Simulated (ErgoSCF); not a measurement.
# BHCl (SMILES [BH]Cl): UB3LYP/6-31G(d) (spherical functions)

What is the vertical electron affinity of BHCl at UB3LYP/6-31G* (spherical functions)? 

The calculation is run with ErgoSCF 3.8.

5 further runs of the same task are left out: 2 that didn't finish, 3 set aside as unsound or not needed.

## (1) The molecule

The species is BHCl (3 atoms), meant as a doublet with charge 0. SMILES: `[BH]Cl`. Geometry: relaxed at GFN2-xTB.

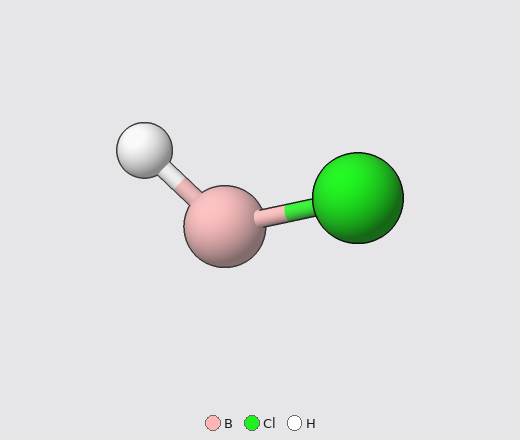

Viewed from a chosen angle; boron pink, chlorine green, hydrogen white.

## (2) A single-point energy at UB3LYP/6-31G(d) (spherical functions)

job.ego

```
# B3LYP-G on BClH
set_nthreads(1)
scf.output_mulliken_pop = 1
XC.type = "LMG"
basis = "6-31Gs"
spin_polarization = 1
charge = 0
scf.convergence_threshold = 1e-06
scf.max_number_of_iterations = 150
tmpdir = "."
molecule_inline
B  0.12379596 -0.89452076 -0.04253774
Cl 1.70205742 1.56603494 1.10584883
H  -1.82585338 -0.67149528 -1.06331110
EOF
run "B3LYP-G"
```

Started as:

```console
$ ergo job.ego
```

Log:

```text
[...]
INDF Weighted mixed functional:
[...]
INSC Energy   1 =       -251.29298587996
[...]
INDE PURIFICATION CONVERGED after 44 iterations
[...]
INDE PURIFICATION CONVERGED after 82 iterations
[...]
INDE PURIFICATION CONVERGED after 29 iterations
[...]
INDE E(LUMO) - E(HOMO) <=          0.31683166831 =          8.62142894263 eV
[...]
INSC Energy  16 =       -485.58747563978  ( diff     -0.000000000061164 )
[...]
RESC CONVERGED after  16 iterations.
RESC FINAL ENERGY:       -485.58747563978
RESC FINAL <S2> =          0.75140910107
[...]
INSC SCF: dipole_moment_x [atomic units] =      -0.11914628
INSC SCF: dipole_moment_y [atomic units] =       0.11085314
INSC SCF: dipole_moment_z [atomic units] =      -0.05052568
[...]
```

It took 14 s on 1 thread of Intel Xeon at 2.50GHz (Skylake/Cascade Lake), shared host; peak memory 0.27 GiB.

## (3) The singlet anion

job.ego

```
set_nthreads(1)
molecule_inline
B      0.12379596    -0.89452076    -0.04253774
Cl     1.70205742     1.56603494     1.10584883
H     -1.82585338    -0.67149528    -1.06331110
EOF
basis = "6-31Gs"
scf.force_unrestricted = 1
charge = -1
scf.convergence_threshold = 1e-06
tmpdir = "."
XC.type = "LMG"
scf.max_number_of_iterations = 150
scf.output_mulliken_pop = 1
run "B3LYP-G"
```

Started as:

```console
$ ergo job.ego
```

Log:

```text
[...]
INDF Weighted mixed functional:
[...]
INSC Energy   1 =       -258.32169330575
[...]
INDE PURIFICATION CONVERGED after 41 iterations
[...]
INDE PURIFICATION CONVERGED after 41 iterations
[...]
INDE PURIFICATION CONVERGED after 35 iterations
[...]
INDE E(LUMO) - E(HOMO) <=          0.08355199797 =          2.27356569937 eV
[...]
INSC Energy  15 =       -485.54192696545  ( diff     -0.000000000153818 )
[...]
RESC CONVERGED after  15 iterations.
RESC FINAL ENERGY:       -485.54192696545
RESC FINAL <S2> =          0.00000000000
[...]
INSC SCF: dipole_moment_x [atomic units] =      -0.75047413
INSC SCF: dipole_moment_y [atomic units] =       1.06017550
INSC SCF: dipole_moment_z [atomic units] =      -0.27411193
[...]
```

Wall time 11 s (1 thread of Intel Xeon at 2.50GHz (Skylake/Cascade Lake), shared host); peak memory 0.27 GiB.

## (4) What came out

At UB3LYP/6-31G* (spherical functions):

```
                                         quantity          value
                       doublet BHCl: total energy  -485.58748 Eh
                      doublet BHCl: dipole moment         0.43 D
                               doublet BHCl: ⟨S²⟩          0.751
                      singlet anion: total energy  -485.54193 Eh
vertical electron affinity (to the singlet anion)      -1.239 eV
```

The anion lies 1.24 eV (29 kcal/mol) above the neutral: the electron isn't bound at this level, and such a value depends on the basis. Without diffuse functions anions come out too high. Mulliken charges (singlet anion) run from -0.54 on B1 to -0.16 on H3; they depend strongly on the basis.
